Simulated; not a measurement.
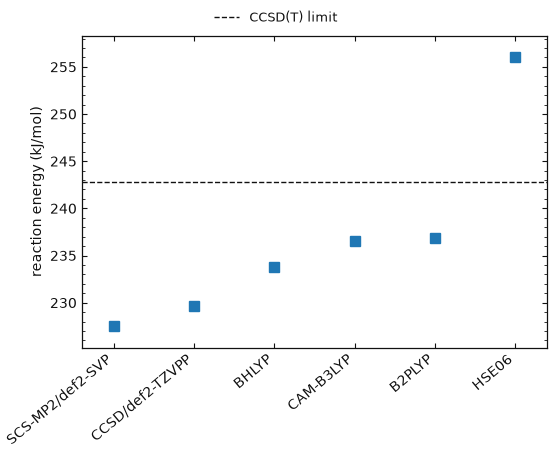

Electronic reaction energy of CH₅FSSi₂ (F[Si]1([SiH3])CS1) → CH₃FSSi (F[SiH]1CS1) + SiH₂ ([SiH2]) [singlet] (SMILES in brackets) at several levels (functionals in def2-TZVPP unless a basis is named), isolated molecules at PBE0-D4 triple-zeta geometries, minima by their frequencies, no zero-point or thermal terms. The line is frozen-core CCSD(T) at the basis limit (MP2 extrapolated from triple and quadruple zeta, plus CCSD(T) less MP2 in a smaller set). B2PLYP holds a correlation term that converges slowly with the basis, so part of the distance to the limit is basis error. No dispersion term is added to B2PLYP. The distance of SCS-MP2/def2-SVP and CCSD/def2-TZVPP to the limit includes basis error. The limit lies 6.8 kJ/mol from CCSD(T)/def2-TZVPP, so the line itself is uncertain by a part of that.

What range do the values span, the line included?

Answer. From 227.5 kJ/mol (SCS-MP2/def2-SVP) to 256.0 kJ/mol (HSE06).

Which level comes closest to the line (CCSD(T) limit), and which misses most?

Answer. Closest B2PLYP (236.9 kJ/mol), against 242.7 kJ/mol; farthest SCS-MP2/def2-SVP (227.5 kJ/mol).
